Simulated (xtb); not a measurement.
## Run report: AlHOF₂, geometry relaxation (part 1 of 3)

System: AlHOF₂.
Method: GFN2-xTB (xtb 6.7.1 later snapshot).

The geometry comes from this level: PBE0-D4/def2-TZVP.

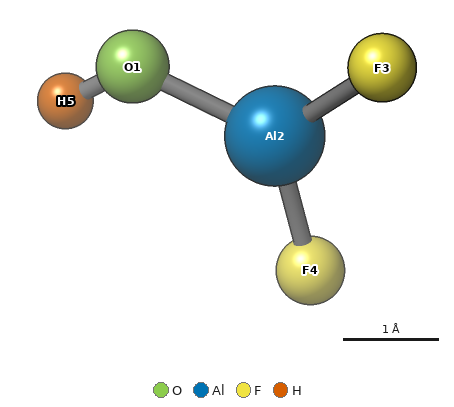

*The structure as given in the input (ball-and-stick view, seen at a tilt; atoms are numbered from 1 in the order of the input). Sticks mark near contacts.*

### Input (coord)
```
$coord
      0.008503767561      2.318693954916      0.004535342699  o
      0.350922141343     -0.822408809437      0.174043776078  al
      2.810778637768     -1.985346266532      1.630077755102  f
     -1.696785087301     -2.781298910224     -1.070907794825  f
     -1.379311098364      3.131465161117     -0.815983740613  h
$end
```

### File xtb.inp
```
$chrg 0
$spin 0
$end
```

Launched with:
```bash
xtb coord --input xtb.inp --opt tight --parallel 1 > coord.out 2> xtb.err
```

### Output
```
* xtb version 6.7.1
   ID    Z sym.   atoms
    1    8 o      1
    2   13 al     2
    3    9 f      3, 4
    4    1 h      5

           -------------------------------------------------
          |                Calculation Setup                |
           -------------------------------------------------

          program call               : xtb coord --input xtb.inp --opt tight --parallel 1
          coordinate file            : coord
          omp threads                :                     1

           -------------------------------------------------
          |                 G F N 2 - x T B                 |
           -------------------------------------------------

      * Hamiltonian:
        H0-scaling (s, p, d)           1.850000    2.230000    2.230000
        zeta-weighting                 0.500000
      * Dispersion:
        s8                             2.700000
        a1                             0.520000
        a2                             5.000000
        s9                             5.000000
      * Repulsion:
        kExp                           1.500000    1.000000
        rExp                           1.000000
      * Coulomb:
        alpha                          2.000000
        third order                    shell-resolved
        anisotropic                    true
        a3                             3.000000
        a5                             4.000000
        cn-shift                       1.200000
        cn-exp                         4.000000
        max-rad                        5.000000

          ...................................................
          :                      SETUP                      :
          :.................................................:
          :  # basis functions                  23          :
          :  # atomic orbitals                  22          :
          :  # shells                           10          :
          :  # electrons                        24          :
          :  max. iterations                   250          :
          :  Hamiltonian                  GFN2-xTB          :
          :  restarted?                      false          :
          :  GBSA solvation                  false          :
          :  PC potential                    false          :
          :  electronic temp.          300.0000000     K    :
          :  accuracy                    1.0000000          :
          :  -> integral cutoff          0.2500000E+02      :
          :  -> integral neglect         0.1000000E-07      :
          :  -> SCF convergence          0.1000000E-05 Eh   :
          :  -> wf. convergence          0.1000000E-03 e    :
          :  Broyden damping             0.4000000          :
          :  net charge                          0          :
          :  unpaired electrons                  0          :
          ...................................................

 iter      E             dE          RMSdq      gap      omega  full diag
   1    -15.3437629 -0.153438E+02  0.193E+01    6.57       0.0  T
   2    -15.3787256 -0.349627E-01  0.108E+01    5.85       1.0  T
   3    -15.3813151 -0.258955E-02  0.162E+00    5.01       1.0  T
   4    -15.3882119 -0.689673E-02  0.735E-01    5.59       1.0  T
   5    -15.3885050 -0.293123E-03  0.484E-01    5.58       1.0  T
   6    -15.3884538  0.512230E-04  0.219E-01    5.46       1.0  T
   7    -15.3886075 -0.153715E-03  0.753E-02    5.56       1.0  T
   8    -15.3886227 -0.152463E-04  0.790E-03    5.54       5.7  T
   9    -15.3886226  0.155569E-06  0.718E-03    5.54       6.2  T
  10    -15.3886228 -0.179659E-06  0.122E-03    5.54      36.5  T
  11    -15.3886228 -0.304803E-09  0.330E-04    5.54     135.5  T
  12    -15.3886228  0.483897E-10  0.253E-04    5.54     176.8  T

   *** convergence criteria satisfied after 12 iterations ***

         #    Occupation            Energy/Eh            Energy/eV
      -------------------------------------------------------------
         1        2.0000           -0.8284250             -22.5426
       ...           ...                  ...                  ...
         6        2.0000           -0.5287734             -14.3887
         7        2.0000           -0.5245762             -14.2744
         8        2.0000           -0.5206486             -14.1676
         9        2.0000           -0.5172272             -14.0745
        10        2.0000           -0.5114743             -13.9179
        11        2.0000           -0.5062085             -13.7746
        12        2.0000           -0.5005002             -13.6193 (HOMO)
        13                         -0.2969817              -8.0813 (LUMO)
        14                         -0.1379957              -3.7551
        15                         -0.0393652              -1.0712
        16                         -0.0361725              -0.9843
        17                         -0.0155641              -0.4235
       ...                                ...                  ...
        22                          1.0478741              28.5141
      -------------------------------------------------------------
                  HL-Gap            0.2035185 Eh            5.5380 eV
             Fermi-level           -0.3987409 Eh          -10.8503 eV

 SCC (total)                   0 d,  0 h,  0 min,  0.002 sec
 SCC setup                      ...        0 min,  0.000 sec (  1.958%)
 Dispersion                     ...        0 min,  0.000 sec (  0.776%)
 classical contributions        ...        0 min,  0.000 sec (  0.151%)
 integral evaluation            ...        0 min,  0.000 sec ( 13.886%)
 iterations                     ...        0 min,  0.001 sec ( 62.029%)
 molecular gradient             ...        0 min,  0.000 sec ( 19.018%)
 printout                       ...        0 min,  0.000 sec (  1.835%)

         :::::::::::::::::::::::::::::::::::::::::::::::::::::
         ::                     SUMMARY                     ::
         :::::::::::::::::::::::::::::::::::::::::::::::::::::
         :: total energy             -15.327527910702 Eh    ::
         :: gradient norm              0.020179634041 Eh/a0 ::
         :: HOMO-LUMO gap              5.538020764936 eV    ::
         ::.................................................::
         :: SCC energy               -15.388622543081 Eh    ::
         :: -> isotropic ES            0.091555174540 Eh    ::
         :: -> anisotropic ES          0.002124534001 Eh    ::
         :: -> anisotropic XC         -0.004076211097 Eh    ::
         :: -> dispersion             -0.001590706618 Eh    ::
         :: repulsion energy           0.061094632379 Eh    ::
         :: add. restraining           0.000000000000 Eh    ::
         :: total charge              -0.000000000000 e     ::
         :::::::::::::::::::::::::::::::::::::::::::::::::::::

      -----------------------------------------------------------
     |                   =====================                   |
     |                        A N C O P T                        |
     |                   =====================                   |
     |               Approximate Normal Coordinate               |
     |                Rational Function Optimizer                |
      -----------------------------------------------------------

          ...................................................
          :                      SETUP                      :
          :.................................................:
          :   optimization level             tight          :
          :   max. optcycles                   200          :
          :   ANC micro-cycles                  20          :
          :   degrees of freedom                 9          :
          :.................................................:
          :   RF solver                   davidson          :
          :   write xtbopt.log                true          :
          :   linear?                        false          :
          :   energy convergence         0.1000000E-05 Eh   :
          :   grad. convergence          0.8000000E-03 Eh/α :
          :   maximum RF displ.          1.0000000          :
          :   Hlow (freq-cutoff)         0.1000000E-01      :
          :   Hmax (freq-cutoff)         5.0000000          :
          :   S6 in model hess.         20.0000000          :
          ...................................................

generating ANC from exact Hessian ...
Using Lindh-Hessian (1995)
 Shifting diagonal of input Hessian by    0.0000000000000000
 Lowest  eigenvalues of input Hessian
    0.000000    0.000000    0.000000    0.000000    0.000000    0.000000
    0.022300    0.078898    0.092064    0.147717    0.274950    0.677267
    1.259533    1.875658    1.887856
 Highest eigenvalues
    0.147717    0.274950    0.677267    1.259533    1.875658    1.887856

........................................................................
.............................. CYCLE    1 ..............................
........................................................................

 iter      E             dE          RMSdq      gap      omega  full diag
   1    -15.3886228 -0.153886E+02  0.248E-05    5.54       0.0  T
   2    -15.3886228 -0.170530E-12  0.116E-05    5.54    3868.2  T
   3    -15.3886228 -0.177636E-14  0.772E-06    5.54    5794.6  T
     SCC iter.                  ...        0 min,  0.000 sec
     gradient                   ...        0 min,  0.000 sec
 * total energy  :   -15.3275279 Eh     change       -0.6890311E-10 Eh
   gradient norm :     0.0201796 Eh/α   predicted     0.0000000E+00 (-100.00%)
   displ. norm   :     0.0204796 α      lambda       -0.3354701E-03
   maximum displ.:     0.0126883 α      in ANC's #6, #5, #7, ...

........................................................................
.............................. CYCLE    2 ..............................
........................................................................

 iter      E             dE          RMSdq      gap      omega  full diag
   1    -15.3899235 -0.153899E+02  0.869E-02    5.55       0.0  T
   2    -15.3899252 -0.169553E-05  0.692E-02    5.55       1.0  T
   3    -15.3899253 -0.153320E-06  0.295E-02    5.55       1.5  T
   4    -15.3899254 -0.406085E-07  0.648E-03    5.55       6.9  T
   5    -15.3899254 -0.383568E-08  0.137E-03    5.55      32.6  T
   6    -15.3899254 -0.177809E-08  0.544E-04    5.55      82.3  T
   7    -15.3899254 -0.289759E-10  0.185E-04    5.55     241.8  T
     SCC iter.                  ...        0 min,  0.001 sec
     gradient                   ...        0 min,  0.000 sec
 * total energy  :   -15.3278206 Eh     change       -0.2927144E-03 Eh
   gradient norm :     0.0143585 Eh/α   predicted    -0.1678040E-03 ( -42.67%)
   displ. norm   :     0.0841621 α      lambda       -0.8721604E-03
   maximum displ.:     0.0495725 α      in ANC's #5, #6, #2, ...

........................................................................
.............................. CYCLE    3 ..............................
........................................................................

 iter      E             dE          RMSdq      gap      omega  full diag
   1    -15.3928827 -0.153929E+02  0.333E-01    5.57       0.0  T
   2    -15.3929030 -0.202446E-04  0.233E-01    5.56       1.0  T
   3    -15.3929042 -0.125945E-05  0.759E-02    5.56       1.0  T
   4    -15.3929051 -0.921037E-06  0.131E-02    5.55       3.4  T
   5    -15.3929052 -0.322551E-07  0.462E-03    5.55       9.7  T
   6    -15.3929052 -0.975985E-08  0.141E-03    5.55      31.7  T
   7    -15.3929052 -0.412161E-09  0.578E-04    5.55      77.3  T
   8    -15.3929052 -0.612594E-10  0.175E-04    5.55     256.2  T
     SCC iter.                  ...        0 min,  0.001 sec
     gradient                   ...        0 min,  0.000 sec
 * total energy  :   -15.3283134 Eh     change       -0.4927880E-03 Eh
   gradient norm :     0.0078010 Eh/α   predicted    -0.4391694E-03 ( -10.88%)
   displ. norm   :     0.0460719 α      lambda       -0.1465564E-03
   maximum displ.:     0.0341251 α      in ANC's #2, #5, #4, ...

........................................................................
.............................. CYCLE    4 ..............................
........................................................................
```

Run time: the xtb run behind this (5 atoms in its input) took 0.04 s of wall time on one thread of Arm Neoverse V2. The host was shared with other jobs.
